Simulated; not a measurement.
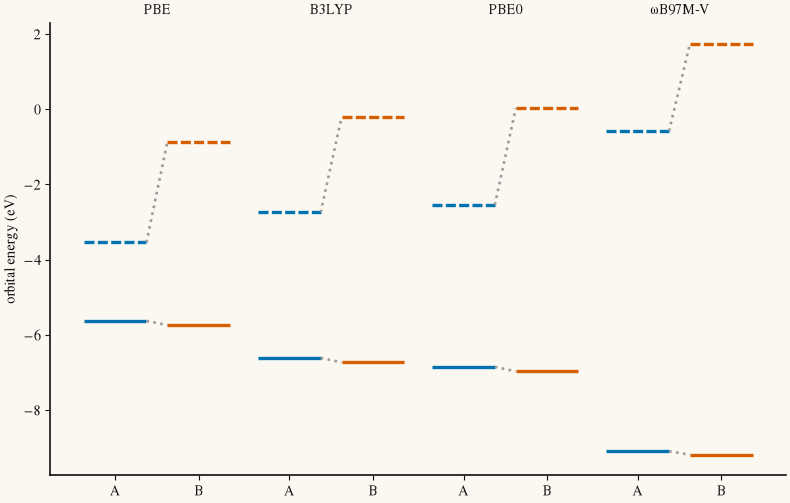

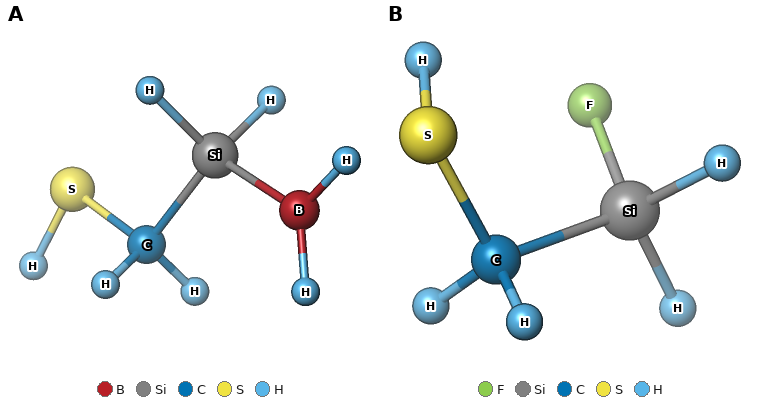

One change: A, CH₇BSSi (SMILES B[SiH2]CS), becomes B, CH₅FSSi (SMILES F[SiH2]CS). BH₂ on Si is replaced by F. HOMO (solid) and LUMO (dashed) computed in def2-TZVPP at PBE0-D4/def2-TZVP geometries, both minima by their frequencies, gas phase. Empty levels above zero depend strongly on the basis.

What does the change do to HOMO and LUMO?

PBE: the HOMO falls by 0.11 eV, the LUMO rises by 2.68 eV, and the separation goes from 2.09 to 4.87 eV. B3LYP: the HOMO falls by 0.12 eV, the LUMO rises by 2.53 eV, and the separation goes from 3.87 to 6.52 eV. PBE0: the HOMO falls by 0.12 eV, the LUMO rises by 2.57 eV, and the separation goes from 4.31 to 7.00 eV. ωB97M-V: the HOMO falls by 0.09 eV, the LUMO rises by 2.32 eV, and the separation goes from 8.51 to 10.93 eV.

Do the functionals agree on the effect?

They agree on the direction for both levels; the HOMO shift lies between −0.12 and −0.09 eV and the LUMO shift between 2.32 and 2.68 eV, while the separations themselves differ by up to 6.4 eV between functionals.

Note: one conformer of each flexible molecule.
